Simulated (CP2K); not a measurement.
**CaO (Calcium monoxide): a chain of runs**

Wanted: energy and forces (singlet CaO, BLYP/pcseg-1), then energy and gradient (doublet CaO+, UBLYP/pcseg-1), then energy and gradient (singlet CaO, BLYP/pcseg-1), then energy and gradient (doublet CaO+, UBLYP/pcseg-1), then energy and gradient (singlet CaO, BLYP/pcseg-1), then energy and forces (doublet CaO+, UBLYP/pcseg-1) of CaO. 

The calculation is run with CP2K 2026.2.

## (1) The structure to begin with

CaO: 2 atoms, total charge 0, spin state singlet. As SMILES, `[O]=[Ca]`. Geometry: a GFN2-xTB relaxation, a rough one for these elements and not checked as a minimum.

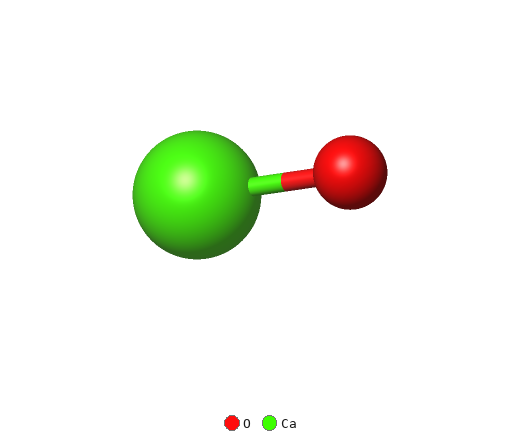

Viewed from a chosen angle; oxygen red, calcium green.

## (2) Energy and forces at BLYP/pcseg-1 (epsfit 0.0001) (run 1)

gas.inp reads:

```
&GLOBAL
  PROJECT gas
  RUN_TYPE ENERGY_FORCE
  PRINT_LEVEL MEDIUM
&END GLOBAL

&FORCE_EVAL
  METHOD QUICKSTEP
  &DFT
    BASIS_SET_FILE_NAME ./pcseg_1.basis
    POTENTIAL_FILE_NAME POTENTIAL
    &QS
      METHOD GAPW
      EPS_DEFAULT 1.0E-10
      EPSFIT 1.0E-04
    &END QS
    # plane-wave cutoff in Ry
    &MGRID
      CUTOFF 280
      REL_CUTOFF 50
      NGRIDS 4
    &END MGRID
    # isolated system
    &POISSON
      PERIODIC NONE
      POISSON_SOLVER MULTIPOLE
    &END POISSON
    &SCF
      SCF_GUESS ATOMIC
      EPS_SCF 1.0E-06
      MAX_SCF 150
      ADDED_MOS 5
      &DIAGONALIZATION
        ALGORITHM STANDARD
      &END DIAGONALIZATION
      &MIXING
        METHOD DIRECT_P_MIXING
        ALPHA 0.4
      &END MIXING
    &END SCF
    # functional
    &XC
      &XC_FUNCTIONAL
        &GGA_X_B88
        &END GGA_X_B88
        &GGA_C_LYP
        &END GGA_C_LYP
      &END XC_FUNCTIONAL
    &END XC
    &PRINT
      &MOMENTS
        PERIODIC F
        REFERENCE COM
        MAX_MOMENT 1
      &END MOMENTS
      &MO ON
        ENERGIES T
        OCCUPATION_NUMBERS T
        NDIGITS 6
        &EACH
          QS_SCF 0
        &END EACH
        ADD_LAST NUMERIC
      &END MO
      &HIRSHFELD OFF
      &END HIRSHFELD
    &END PRINT
  &END DFT
  &SUBSYS
    # box in angstrom
    &CELL
      ABC 9.4 9.4 11.2
      PERIODIC NONE
    &END CELL
    &COORD
      SCALED T
      O    0.50000000   0.50000000   0.41760357
      Ca   0.50000000   0.50000000   0.58239643
    &END COORD
    &KIND O
      BASIS_SET pcseg-1
      POTENTIAL ALL
    &END KIND
    &KIND Ca
      BASIS_SET pcseg-1
      POTENTIAL ALL
    &END KIND
  &END SUBSYS
  # extra output
  &PRINT
    &FORCES ON
    &END FORCES
  &END PRINT
&END FORCE_EVAL
```

Command:

```sh
OMP_NUM_THREADS=2 cp2k.psmp gas.inp > gas.out
```

Log:

```text
CP2K| version string:                                       CP2K version 2026.2
 CP2K| Input file name                                                   gas.inp

[... 220 lines left out ...]
  Step     Update method      Time    Convergence         Total energy    Change
[... 25 lines left out ...]
  Hartree energy:                                              63.81405480901373
[... 5 lines left out ...]
  Total energy:                                              -752.49782469056424
[... 5 lines left out ...]
 *  \___/     SCF run NOT converged. To continue the calculation regardless,   *
 *    |             please set the keyword IGNORE_CONVERGENCE_FAILURE.         *
[... 5 lines left out ...]
 ===== Routine Calling Stack =====

            4 scf_env_do_scf
            3 qs_energies
            2 qs_forces
            1 CP2K

Program received signal SIGABRT: Process abort signal.
```

Wall time 67 s (2 threads of Arm Neoverse V1, shared host); peak memory 0.59 GiB.

No converged result was reached.

## (3) The doublet cation: energy and gradient at UBLYP/pcseg-1 (epsfit 0.0001) (run 2)

job.inp reads:

```
&GLOBAL
  PROJECT job
  RUN_TYPE ENERGY_FORCE
  PRINT_LEVEL MEDIUM
&END GLOBAL

&FORCE_EVAL
  METHOD Quickstep
  &DFT
    BASIS_SET_FILE_NAME ./pcseg_1.basis
    POTENTIAL_FILE_NAME POTENTIAL
    CHARGE 1
    MULTIPLICITY 2
    UKS T
    &QS
      METHOD GAPW
      EPS_DEFAULT 1.0E-10
      EPSFIT 1.0E-04
    &END QS
    ! plane-wave cutoff in Ry
    &MGRID
      CUTOFF 280
      REL_CUTOFF 50
      NGRIDS 4
    &END MGRID
    ! isolated system
    &POISSON
      PERIODIC NONE
      POISSON_SOLVER MULTIPOLE
    &END POISSON
    &SCF
      SCF_GUESS ATOMIC
      EPS_SCF 1.0E-06
      MAX_SCF 50
      &OT ON
        MINIMIZER DIIS
        PRECONDITIONER FULL_ALL
      &END OT
      &OUTER_SCF
        EPS_SCF 1.0E-06
        MAX_SCF 5
      &END OUTER_SCF
    &END SCF
    ! exchange and correlation
    &XC
      &XC_FUNCTIONAL
        &GGA_X_B88
        &END GGA_X_B88
        &GGA_C_LYP
        &END GGA_C_LYP
      &END XC_FUNCTIONAL
    &END XC
    ! extra output
    &PRINT
      &MOMENTS
        PERIODIC F
        REFERENCE COM
        MAX_MOMENT 1
      &END MOMENTS
      &MO_CUBES
        NLUMO 3
        NHOMO -1
        WRITE_CUBE F
      &END MO_CUBES
      &HIRSHFELD OFF
      &END HIRSHFELD
    &END PRINT
  &END DFT
  ! structure
  &SUBSYS
    &CELL
      ABC [angstrom] 9.4 9.4 11.2
      PERIODIC NONE
    &END CELL
    &COORD
      SCALED T
      O    0.50000000   0.50000000   0.41760357
      Ca   0.50000000   0.50000000   0.58239643
    &END COORD
    &KIND O
      BASIS_SET pcseg-1
      POTENTIAL ALL
    &END KIND
    &KIND Ca
      BASIS_SET pcseg-1
      POTENTIAL ALL
    &END KIND
  &END SUBSYS
  &PRINT
    &FORCES ON
    &END FORCES
  &END PRINT
&END FORCE_EVAL
```

Command:

```sh
OMP_NUM_THREADS=2 cp2k.psmp job.inp > job.out
```

Log:

```text
CP2K| version string:                                       CP2K version 2026.2
[...]
 GLOBAL| Method name                                                        CP2K
[...]
 GLOBAL| Run type                                                   ENERGY_FORCE
[...]
 DFT| Spin unrestricted (spin-polarized) Kohn-Sham calculation               UKS
 DFT| Multiplicity                                                             2
[...]
 DFT| Charge                                                                   1
[...]
 FUNCTIONAL| GGA_X_B88:
[...]
 FUNCTIONAL| GGA_C_LYP:
[...]
 QS| Method:                                                                GAPW
[...]
 QS| Density cutoff [a.u.]:                                                140.0
[...]
 QS| Relative density cutoff [a.u.]:                                        25.0
[...]
                             - Atoms:                                          2
[...]
                             - Spherical basis functions:                     38
[...]
 Number of electrons:                                                         14
[...]
     1 OT DIIS     0.15E+00    0.9     0.32233090      -726.7265803030 -7.27E+02
[...]
    27 OT DIIS     0.15E+00    0.9     0.00000081      -752.4468680183 -9.36E-04
  *** SCF run converged in    27 steps ***
[...]
  Overlap energy of the core charge distribution:               0.00000000000200
  Self energy of the core charge distribution:               -362.23811179082054
  Core Hamiltonian energy:                                   -407.77360525404612
  Hartree energy:                                              65.02975699373485
  Exchange-correlation energy:                                 -9.53957139923148
[...]
 HOMO - LUMO gap [eV] :    0.690005
[...]
 ENERGY| Total FORCE_EVAL ( QS ) energy [hartree]           -752.447153971818807
[...]
```

Wall time 76 s (2 threads of Arm Neoverse V1, shared host); peak memory 0.72 GiB.

## (4) Energy and forces at BLYP/pcseg-1 (epsfit 1e-05) (run 3)

job.inp reads:

```
&global
  project job
  run_type ENERGY_FORCE
  print_level MEDIUM
&end global

&force_eval
  method Quickstep
  &dft
    basis_set_file_name ./pcseg_1.basis
    potential_file_name POTENTIAL
    charge 0
    multiplicity 1
    &qs
      method GAPW
      eps_default 1.0E-10
      epsfit 1.0E-05
    &end qs
    &mgrid
      cutoff 280
      rel_cutoff 50
      ngrids 4
    &end mgrid
    &poisson
      periodic NONE
      poisson_solver MULTIPOLE
    &end poisson
    &scf
      scf_guess ATOMIC
      eps_scf 1.0E-06
      max_scf 150
      added_mos 5
      &diagonalization
        algorithm STANDARD
      &end diagonalization
      &mixing
        method DIRECT_P_MIXING
        alpha 0.4
      &end mixing
    &end scf
    &xc
      &xc_functional
        &gga_x_b88
        &end gga_x_b88
        &gga_c_lyp
        &end gga_c_lyp
      &end xc_functional
    &end xc
    &print
      &moments
        periodic F
        reference COM
        max_moment 1
      &end moments
      &mo ON
        energies T
        occupation_numbers T
        ndigits 6
        &each
          qs_scf 0
        &end each
        add_last NUMERIC
      &end mo
      &hirshfeld OFF
      &end hirshfeld
    &end print
  &end dft
  &subsys
    &cell
      abc [angstrom] 9.4 9.4 11.2
      periodic NONE
    &end cell
    &coord
      SCALED T
      O    0.50000000   0.50000000   0.41760357
      Ca   0.50000000   0.50000000   0.58239643
    &end coord
    &kind O
      basis_set pcseg-1
      potential ALL
    &end kind
    &kind Ca
      basis_set pcseg-1
      potential ALL
    &end kind
  &end subsys
  &print
    &forces ON
    &end forces
  &end print
&end force_eval
```

Command:

```sh
OMP_NUM_THREADS=2 cp2k.psmp job.inp > job.out
```

Log:

```text
CP2K| version string:                                       CP2K version 2026.2
 CP2K| Input file name                                                   job.inp

[... 257 lines left out ...]
                                   Potential Energy ::         -149.043758575029
[... 34 lines left out ...]
                                        Band Energy ::         -401.344494754491
[... 31 lines left out ...]
  Step     Update method      Time    Convergence         Total energy    Change
[... 37 lines left out ...]
 *  \___/     SCF run NOT converged. To continue the calculation regardless,   *
 *    |             please set the keyword IGNORE_CONVERGENCE_FAILURE.         *
[... 5 lines left out ...]
 ===== Routine Calling Stack =====

            4 scf_env_do_scf
            3 qs_energies
            2 qs_forces
            1 CP2K

Program received signal SIGABRT: Process abort signal.
```

It took 71 s on 2 threads of Arm Neoverse V1, shared host; peak memory 0.59 GiB.

The run stopped without converging.

Runs 4 to 5 aren't shown in full; the table further down has their settings and results.

## (5) The doublet cation: energy and gradient at UBLYP/pcseg-1 (epsfit 1e-06) (run 6)

calc.inp reads:

```
&GLOBAL
  PROJECT calc
  RUN_TYPE ENERGY_FORCE
  PRINT_LEVEL MEDIUM
&END GLOBAL

&FORCE_EVAL
  METHOD Quickstep
  &DFT
    BASIS_SET_FILE_NAME ./pcseg_1.basis
    POTENTIAL_FILE_NAME POTENTIAL
    CHARGE 1
    MULTIPLICITY 2
    SPIN_POLARIZED T
    &QS
      METHOD GAPW
      EPS_DEFAULT 1.0E-10
      EPSFIT 1.0E-06
    &END QS
    &MGRID
      CUTOFF 280
      REL_CUTOFF 50
      NGRIDS 4
    &END MGRID
    &POISSON
      PERIODIC NONE
      POISSON_SOLVER MULTIPOLE
    &END POISSON
    &SCF
      SCF_GUESS ATOMIC
      EPS_SCF 1.0E-06
      MAX_SCF 50
      &OT
        MINIMIZER DIIS
        PRECONDITIONER FULL_ALL
      &END OT
      &OUTER_SCF
        EPS_SCF 1.0E-06
        MAX_SCF 5
      &END OUTER_SCF
    &END SCF
    &XC
      &XC_FUNCTIONAL
        &GGA_X_B88
        &END GGA_X_B88
        &GGA_C_LYP
        &END GGA_C_LYP
      &END XC_FUNCTIONAL
    &END XC
    &PRINT
      &MOMENTS
        PERIODIC F
        REFERENCE COM
        MAX_MOMENT 1
      &END MOMENTS
      &MO_CUBES
        NLUMO 3
        NHOMO -1
        WRITE_CUBE F
      &END MO_CUBES
      &HIRSHFELD OFF
      &END HIRSHFELD
    &END PRINT
  &END DFT
  &SUBSYS
    &CELL
      ABC 9.4 9.4 11.2
      PERIODIC NONE
    &END CELL
    &COORD
      SCALED T
      O    0.50000000   0.50000000   0.41760357
      Ca   0.50000000   0.50000000   0.58239643
    &END COORD
    &KIND O
      BASIS_SET pcseg-1
      POTENTIAL ALL
    &END KIND
    &KIND Ca
      BASIS_SET pcseg-1
      POTENTIAL ALL
    &END KIND
  &END SUBSYS
  &PRINT
    &FORCES ON
    &END FORCES
  &END PRINT
&END FORCE_EVAL
```

Command:

```sh
OMP_NUM_THREADS=2 cp2k.psmp -i calc.inp -o calc.out
```

Log:

```text
CP2K| version string:                                       CP2K version 2026.2
[...]
 GLOBAL| Method name                                                        CP2K
[...]
 GLOBAL| Run type                                                   ENERGY_FORCE
[...]
 DFT| Spin unrestricted (spin-polarized) Kohn-Sham calculation               UKS
 DFT| Multiplicity                                                             2
[...]
 DFT| Charge                                                                   1
[...]
 FUNCTIONAL| GGA_X_B88:
[...]
 FUNCTIONAL| GGA_C_LYP:
[...]
 QS| Method:                                                                GAPW
[...]
 QS| Density cutoff [a.u.]:                                                140.0
[...]
 QS| Relative density cutoff [a.u.]:                                        25.0
[...]
                             - Atoms:                                          2
[...]
                             - Spherical basis functions:                     38
[...]
 Number of electrons:                                                         14
[...]
     1 OT DIIS     0.15E+00    0.9     0.32233096      -726.7265716891 -7.27E+02
[...]
    32 OT DIIS     0.15E+00    0.9     0.00000079      -752.4472231312 -7.28E-04
  *** SCF run converged in    32 steps ***
[...]
  Overlap energy of the core charge distribution:               0.00000000000200
  Self energy of the core charge distribution:               -362.23811179082054
  Core Hamiltonian energy:                                   -407.77527164193560
  Hartree energy:                                              65.02974998879675
  Exchange-correlation energy:                                 -9.53956913229040
[...]
 HOMO - LUMO gap [eV] :    0.690008
[...]
 ENERGY| Total FORCE_EVAL ( QS ) energy [hartree]           -752.447654834839341
[...]
```

Wall time 80 s (2 threads of Arm Neoverse V1, shared host); peak memory 0.72 GiB.

## (6) Overview of the runs

| run | level | iteration cap | solver | added orbitals | partner | energy (Eh) | wall time |
| --- | --- | --- | --- | --- | --- | --- | --- |
| 1 | BLYP/pcseg-1 (epsfit 0.0001) | 150 | DIAG | 5 | base | not converged | 67 s |
| 2 | UBLYP/pcseg-1 (epsfit 0.0001) | 50 | OT | – | cation | -752.447154 | 76 s |
| 3 | BLYP/pcseg-1 (epsfit 1e-05) | 150 | DIAG | 5 | base | not converged | 71 s |
| 4 | UBLYP/pcseg-1 (epsfit 1e-05) | 50 | OT | – | cation | -752.447360 | 81 s |
| 5 | BLYP/pcseg-1 (epsfit 1e-06) | 150 | DIAG | 5 | base | not converged | 71 s |
| 6 | UBLYP/pcseg-1 (epsfit 1e-06) | 50 | OT | – | cation | -752.447655 | 80 s |

## (7) Outcome

```
                                                 quantity          value
                      doublet cation, run 6: total energy  -752.44765 Eh
doublet cation, run 6: HOMO energy (highest over α and β)      -12.07 eV
 doublet cation, run 6: LUMO energy (lowest over α and β)      -11.38 eV
                              doublet cation, run 6: ⟨S²⟩          0.754
          doublet cation, run 6: largest force on an atom     1.091 eV/Å
```

In words: Over the runs the total energy spans 0.014 eV. All runs together took 7.4 min, the longest 81 s. 3 of the 6 runs gave no usable result.
